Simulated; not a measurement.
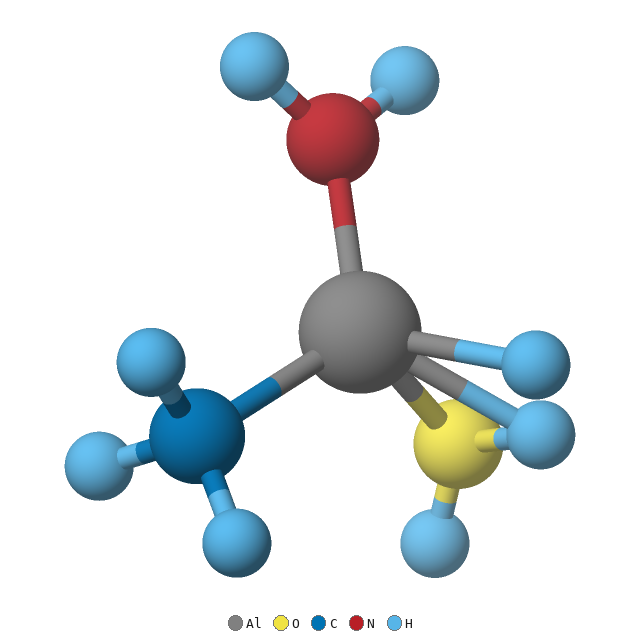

Source: calculation with the program.

Ball-and-stick drawing of a structure. Every bond is drawn as one stick, whatever its order.

Geometry: start.

Which formula does it have?

Answer. CH8AlNO, 12 atoms: 1 carbon, 8 hydrogen, 1 aluminium, 1 nitrogen and 1 oxygen.

How many bonds of each kind are drawn?

Answer. 3 C–H, 2 Al–H, 2 N–H, 2 O–H, 1 Al–O, 1 Al–N, 1 C–Al. Sticks follow a distance rule.

A run of the PBE0-D4/def2-SVP calculation behind this (12 atoms in its input) needed 54 s of wall time on 4 threads of Arm Neoverse V2. The host was shared, so the time is rough. The program was a development build.
